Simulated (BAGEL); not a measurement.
# RI-MP2/cc-pVDZ (density fitting with qzvpp-jkfit) run of C3H2N2 (SMILES N#CC1=NC1)

What is the energy change on altering one bond length of C3H2N2 at RI-MP2/cc-pVDZ (density fitting with qzvpp-jkfit)? 

The results are computed with BAGEL 1.2.2.

## 1. The molecule

The species is C3H2N2 (7 atoms), meant as a singlet with charge 0. SMILES: `N#CC1=NC1`. Geometry: relaxed at GFN2-xTB.

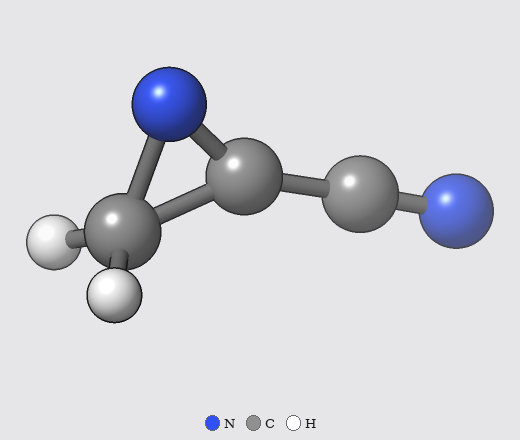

The structure, seen from a chosen angle (nitrogen blue, carbon grey, hydrogen white).

## 2. A single-point energy at RI-MP2/cc-pVDZ (density fitting with qzvpp-jkfit)

File calc.json:

```json
{ "bagel": [

{
  "title": "molecule",
  "basis": "cc-pvdz.json",
  "df_basis": "qzvpp-jkfit",
  "angstrom": true,
  "geometry": [
    { "atom": "N", "xyz": [    0.119930,   -2.270070,    1.571070 ] },
    { "atom": "C", "xyz": [    0.037570,   -1.437680,    0.784010 ] },
    { "atom": "C", "xyz": [   -0.056340,   -0.418140,   -0.137920 ] },
    { "atom": "N", "xyz": [   -0.251230,   -0.068610,   -1.334340 ] },
    { "atom": "C", "xyz": [    0.007880,    1.027580,   -0.373500 ] },
    { "atom": "H", "xyz": [    0.971630,    1.516600,   -0.420650 ] },
    { "atom": "H", "xyz": [   -0.829440,    1.650320,   -0.088680 ] }
  ]
},
{
  "title": "hf"
},
{
  "title": "mp2",
  "ncore": 5
}

]}
```

The basis set cc-pVDZ is read from a file made from the Basis Set Exchange's data (not shown).

Run with:

```sh
$ BAGEL_NUM_THREADS=1 BAGEL calc.json > calc.out
```

The log of the run:

```text
* using 1 threads per process

  ===============================================================
  ===============================================================

  *** Geometry ***

  { "atom" : "N", "xyz" : [      0.226635,     -4.289811,      2.968892 ] },
  { "atom" : "C", "xyz" : [      0.070997,     -2.716821,      1.481564 ] },
  { "atom" : "C", "xyz" : [     -0.106467,     -0.790170,     -0.260631 ] },
  { "atom" : "N", "xyz" : [     -0.474756,     -0.129654,     -2.521537 ] },
  { "atom" : "C", "xyz" : [      0.014891,      1.941845,     -0.705813 ] },
  { "atom" : "H", "xyz" : [      1.836115,      2.865959,     -0.794913 ] },
  { "atom" : "H", "xyz" : [     -1.567414,      3.118653,     -0.167581 ] },

  Number of auxiliary basis functions:      415

  Since a DF basis is specified, we compute 2- and 3-index integrals:
    o Being stored without compression. Storage requirement is 0.021 GB

  Number of basis functions:       80
  Number of electrons      :       34

    * METHOD: MOLECULE                             0.14

  *** RHF ***

  === Nuclear Repulsion ===
   132.2361054969

      * DIIS with orbital gradients will be used.

  === RHF iteration (cc-pvdz.json) ===
      0       -223.36372292          0.01938243           0.03
      1       -223.43440425          0.01915535           0.03
      2       -223.57244638          0.00204953           0.03
      3       -223.57592730          0.00066285           0.03
      4       -223.57623314          0.00025574           0.03
      5       -223.57631021          0.00014549           0.03
      6       -223.57633612          0.00007701           0.03
      7       -223.57634640          0.00002564           0.03
      8       -223.57634757          0.00001352           0.03
      9       -223.57634777          0.00000834           0.03
     10       -223.57634786          0.00000384           0.03
     11       -223.57634788          0.00000202           0.03
     12       -223.57634789          0.00000106           0.03
     13       -223.57634789          0.00000054           0.03
     14       -223.57634789          0.00000016           0.03
     15       -223.57634789          0.00000010           0.03
     16       -223.57634789          0.00000004           0.03
     17       -223.57634789          0.00000002           0.03
     18       -223.57634789          0.00000001           0.03
     19       -223.57634789          0.00000001           0.03
    * SCF iteration converged.

    * Permanent dipole moment:
           (   -0.077239,    -1.020874,    -0.003166) a.u.

    * METHOD: HF                                   0.73

  *** RHF ***

  === Nuclear Repulsion ===
   132.2361054969

      * DIIS with orbital gradients will be used.

  === RHF iteration (cc-pvdz.json) ===
      0       -223.57634789          0.00000001           0.03
    * SCF iteration converged.

    * Permanent dipole moment:
           (   -0.077239,    -1.020874,    -0.003165) a.u.

  === DF-MP2 calculation ===

    * freezing 5 orbitals
    * 3-index integral transformation done
    * assembly done

      MP2 correlation energy:   -0.6977137643      0.03

      MP2 total energy:       -224.2740616521

    * METHOD: MP2                                  0.10

  ===============================================================
```

Run time: 1.1 s. Hardware: 1 thread of Arm Neoverse V2, shared host; peak memory 0.096 GiB.

## 3. The distorted shape at the same level

File calc.json:

```json
{ "bagel" : [

{
  "title" : "molecule",
  "basis" : "cc-pvdz.json",
  "df_basis" : "qzvpp-jkfit",
  "angstrom" : true,
  "geometry" : [
    { "atom" : "N", "xyz" : [    0.134014,   -2.422979,    1.709340 ] },
    { "atom" : "C", "xyz" : [    0.051654,   -1.590589,    0.922280 ] },
    { "atom" : "C", "xyz" : [   -0.056340,   -0.418140,   -0.137920 ] },
    { "atom" : "N", "xyz" : [   -0.251230,   -0.068610,   -1.334340 ] },
    { "atom" : "C", "xyz" : [    0.007880,    1.027580,   -0.373500 ] },
    { "atom" : "H", "xyz" : [    0.971630,    1.516600,   -0.420650 ] },
    { "atom" : "H", "xyz" : [   -0.829440,    1.650320,   -0.088680 ] }
  ]
},
{
  "title" : "hf"
},
{
  "title" : "mp2",
  "ncore" : 5
}

]}
```

The basis set cc-pVDZ is read from a file made from the Basis Set Exchange's data (not shown).

Run with:

```sh
$ BAGEL_NUM_THREADS=1 BAGEL calc.json > calc.out
```

The log of the run:

```text
* using 1 threads per process

  ===============================================================
  ===============================================================

  *** Geometry ***

  { "atom" : "N", "xyz" : [      0.253250,     -4.578767,      3.230184 ] },
  { "atom" : "C", "xyz" : [      0.097612,     -3.005778,      1.742857 ] },
  { "atom" : "C", "xyz" : [     -0.106467,     -0.790170,     -0.260631 ] },
  { "atom" : "N", "xyz" : [     -0.474756,     -0.129654,     -2.521537 ] },
  { "atom" : "C", "xyz" : [      0.014891,      1.941845,     -0.705813 ] },
  { "atom" : "H", "xyz" : [      1.836115,      2.865959,     -0.794913 ] },
  { "atom" : "H", "xyz" : [     -1.567414,      3.118653,     -0.167581 ] },

  Number of auxiliary basis functions:      415

  Since a DF basis is specified, we compute 2- and 3-index integrals:
    o Being stored without compression. Storage requirement is 0.021 GB

  Number of basis functions:       80
  Number of electrons      :       34

    * METHOD: MOLECULE                             0.14

  *** RHF ***

  === Nuclear Repulsion ===
   127.8191965410

      * DIIS with orbital gradients will be used.

  === RHF iteration (cc-pvdz.json) ===
      0       -223.30189944          0.02174821           0.03
      1       -223.36263068          0.02188097           0.03
      2       -223.55633714          0.00219014           0.03
      3       -223.56088972          0.00068017           0.03
      4       -223.56127188          0.00028896           0.03
      5       -223.56137503          0.00015344           0.03
      6       -223.56140315          0.00007832           0.03
      7       -223.56141333          0.00002328           0.03
      8       -223.56141434          0.00001067           0.03
      9       -223.56141449          0.00000552           0.03
     10       -223.56141452          0.00000282           0.03
     11       -223.56141452          0.00000125           0.03
     12       -223.56141453          0.00000064           0.03
     13       -223.56141453          0.00000041           0.03
     14       -223.56141453          0.00000013           0.03
     15       -223.56141453          0.00000006           0.03
     16       -223.56141453          0.00000003           0.03
     17       -223.56141453          0.00000001           0.03
     18       -223.56141453          0.00000001           0.03
    * SCF iteration converged.

    * Permanent dipole moment:
           (   -0.072490,    -1.104135,     0.056242) a.u.

    * METHOD: HF                                   0.68

  *** RHF ***

  === Nuclear Repulsion ===
   127.8191965410

      * DIIS with orbital gradients will be used.

  === RHF iteration (cc-pvdz.json) ===
      0       -223.56141453          0.00000000           0.03
    * SCF iteration converged.

    * Permanent dipole moment:
           (   -0.072490,    -1.104134,     0.056241) a.u.

  === DF-MP2 calculation ===

    * freezing 5 orbitals
    * 3-index integral transformation done
    * assembly done

      MP2 correlation energy:   -0.6985971454      0.03

      MP2 total energy:       -224.2600116730

    * METHOD: MP2                                  0.10

  ===============================================================
```

Run time: 1.1 s. Hardware: 1 thread of Arm Neoverse V2, shared host; peak memory 0.096 GiB.

## 4. What came out

Level: RI-MP2/cc-pVDZ (density fitting with qzvpp-jkfit), 5 core orbitals frozen.

| quantity | value |
| --- | --- |
| first shape: total energy | -224.27406 Eh |
| first shape: correlation energy (5 core orbitals frozen) | -697.7 mEh |
| distorted shape: total energy | -224.26001 Eh |
| distorted shape: correlation energy (5 core orbitals frozen) | -698.6 mEh |
| energy change with the C2–C3 bond stretched from 1.378 to 1.584 Å | 0.382 eV |

What this shows: With the C2–C3 bond stretched from 1.378 to 1.584 Å the energy rises by 0.38 eV (8.8 kcal/mol). The first shape isn't relaxed at this level, so the change isn't measured from a minimum.
